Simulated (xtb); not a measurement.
# C$_{2}$H$_{5}$FZn: polarizability calculation

The run: polarizability calculation of C$_{2}$H$_{5}$FZn, SMILES C[CH2][Zn][F]. Method and program: PTB (xtb 6.7.1 later snapshot).

The geometry comes from this level: PBE0-D4/def2-TZVP.

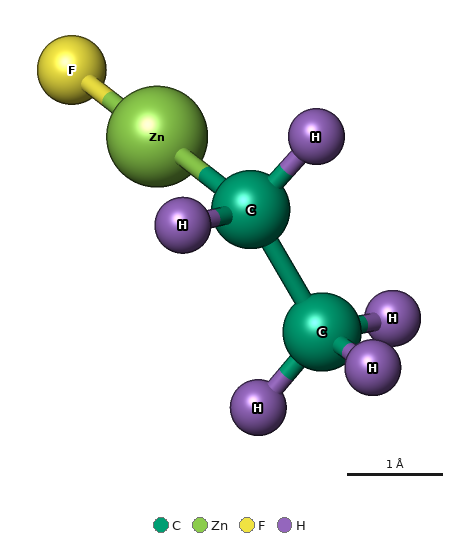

Fig. 1: The structure as given in the input (ball-and-stick view, seen at a tilt). Sticks mark near contacts. Bond lengths as drawn: C–C 1.53 Å, C–H 1.09 Å, C–Zn 1.93 Å and F–Zn 1.76 Å.

## The input (geom.xyz)
```
9

C     -0.348200     1.090700    -0.034200
C     -0.045900    -0.275800     0.575200
Zn     0.696200    -1.573500    -0.642100
F      1.372700    -2.758500    -1.749000
H     -1.073500     1.025600    -0.848700
H     -0.765500     1.771900     0.714500
H      0.548000     1.567500    -0.438100
H      0.658500    -0.177700     1.406900
H     -0.953700    -0.716500     0.998600
```

Run on 1 thread of Arm Neoverse V1, 24 GiB of memory available, shared host.

Launched with:
```bash
xtb geom.xyz --chrg 0 --alpha --ptb > out.txt 2> xtb.err
```

## Log
```
* xtb version 6.7.1
   ID    Z sym.   atoms
    1    6 C      1, 2
    2   30 Zn     3
    3    9 F      4
    4    1 H      5-9

           -------------------------------------------------
          |                Calculation Setup                |
           -------------------------------------------------

          program call               : xtb geom.xyz --chrg 0 --alpha --ptb
          coordinate file            : geom.xyz
          omp threads                :                     1

           -------------------------------------------------
          |                      P T B                      |
           -------------------------------------------------

                              @@@ @

          ...................................................
          :                      SETUP                      :
          :.................................................:
          :  # atomic orbitals                  83          :
          :  # shells                           37          :
          :  # electrons                        40          :
          :  # open shells                       0          :
          :  max. iterations                     2          :
          :  Hamiltonian                       PTB          :
          :  PC potential                    false          :
          :  electronic temp.          300.0000000     K    :
          :  -> integral cutoff          0.2500000E+02      :
          :  verbosity level                     2          :
          ...................................................

          --- Calculation progress: ---
              1st iteration...
              2nd iteration...
          --- Two-step SCF done. ---

           -------------------------------------------------
          |                Property Printout                |
           -------------------------------------------------

    * Orbital Energies and Occupations

         #    Occupation            Energy/Eh            Energy/eV
      -------------------------------------------------------------
         1        2.0000           -5.1415420            -139.9085
       ...           ...                  ...                  ...
         8        2.0000           -0.6253020             -17.0153
         9        2.0000           -0.5756748             -15.6649
        10        2.0000           -0.5584177             -15.1953
        11        2.0000           -0.5568264             -15.1520
        12        2.0000           -0.5532444             -15.0545
        13        2.0000           -0.5532082             -15.0536
        14        2.0000           -0.5449540             -14.8290
        15        2.0000           -0.5237547             -14.2521
        16        2.0000           -0.4817290             -13.1085
        17        2.0000           -0.4747845             -12.9195
        18        2.0000           -0.4661698             -12.6851
        19        2.0000           -0.4661078             -12.6834
        20        2.0000           -0.4131068             -11.2412 (HOMO)
        21                          0.1124636               3.0603 (LUMO)
        22                          0.1502422               4.0883
        23                          0.1963292               5.3424
        24                          0.2421507               6.5893
        25                          0.2522961               6.8653
        26                          0.2878561               7.8330
        27                          0.3228994               8.7865
        28                          0.3685189              10.0279
        29                          0.3726343              10.1399
        30                          0.4727784              12.8650
        31                          0.5226088              14.2209
       ...                                ...                  ...
        83                        197.6497272            5378.3228
      -------------------------------------------------------------
                  HL-Gap            0.5255705 Eh           14.3015 eV
             Fermi-level            0.0000000 Eh            0.0000 eV

    * Atomic partial charges (q)     Shell populations (p)
    ----------------------------------------------------------------------------------------------------------
      #  sym   q                     1          2          3          4          5          6          7
    ----------------------------------------------------------------------------------------------------------
      1  C    -0.16066               0.53743    0.27064    2.19571    0.90652    0.25037
      2  C    -0.37008               0.55499    0.31101    2.14099    1.15875    0.20434
      3  Zn    0.97560               1.12469    0.85853    0.67613    5.91033    0.53212    5.72795    4.19465
      4  F    -0.64049               1.37867    0.55817    3.89491    1.78080    0.02793
      5  H     0.04398               0.67648    0.14146    0.13808
      6  H     0.05578               0.66971    0.13862    0.13588
      7  H     0.04395               0.67650    0.14147    0.13808
      8  H     0.02596               0.66740    0.15050    0.15613
      9  H     0.02594               0.66743    0.15051    0.15611
    ----------------------------------------------------------------------------------------------------------
      total:   0.00000

Wiberg/Mayer (AO) data.
largest (>0.10) Wiberg bond orders for each atom

 ---------------------------------------------------------------------------
     #   Z sym  total        # sym  WBO       # sym  WBO       # sym  WBO
 ---------------------------------------------------------------------------
     1   6      3.932 --     5      0.990     7      0.990     6      0.969
                             2      0.968
     2   6      3.914 --     3      1.007     1      0.968     8      0.956
                             9      0.956
     3  30      1.676 --     2      1.007     4      0.587
     4   9      0.656 --     3      0.587
     5   1      0.993 --     1      0.990
     6   1      0.979 --     1      0.969
     7   1      0.993 --     1      0.990
     8   1      0.988 --     2      0.956
     9   1      0.988 --     2      0.956
 ---------------------------------------------------------------------------

Topologies differ in total number of bonds
Writing topology from bond orders to xtbtopo.mol

 --------------------------------------
    Molecular dipole moment (a.u.)
    X        Y        Z
 --------------------------------------
   -0.6744   1.2189   1.0546
 --------------------------------------
    Total dipole moment (a.u. / Debye):
    1.7472   4.4409

 --------------------------------------
    Molecular quadrupole tensor: (a.u.)
         X         Y         Z
    X    4.6363
    Y   14.9481   -5.9276
    Z    9.9271  -18.6687    1.2913

 --------------------------------------
    Numerical polarizability tensor: (a.u.)
         X         Y         Z
    X   36.2518   -3.9462   -2.1338
    Y   -3.9462   43.5776    3.4648
    Z   -2.1338    3.4648   38.2502
 --------------------------------------
    Total isotropic dipole polarizability (a.u. / Å³):
   39.3598   5.8325

------------------------------------------------------------------------
------------------------------------------------------------------------
 total:
 *  cpu-time:     0 d,  0 h,  0 min,  0.031 sec
 * ratio c/w:     1.000 speedup
 SCF:
 *  cpu-time:     0 d,  0 h,  0 min,  0.030 sec
 * ratio c/w:     1.000 speedup
```

## Standard error
```
normal termination of xtb
```

## Key numbers

- outcome: converged
- electrons treated: 40
- HOMO: −11.24 eV
- LUMO: 3.06 eV
- dipole moment: 4.44 D
- peak memory: 0.076 GiB
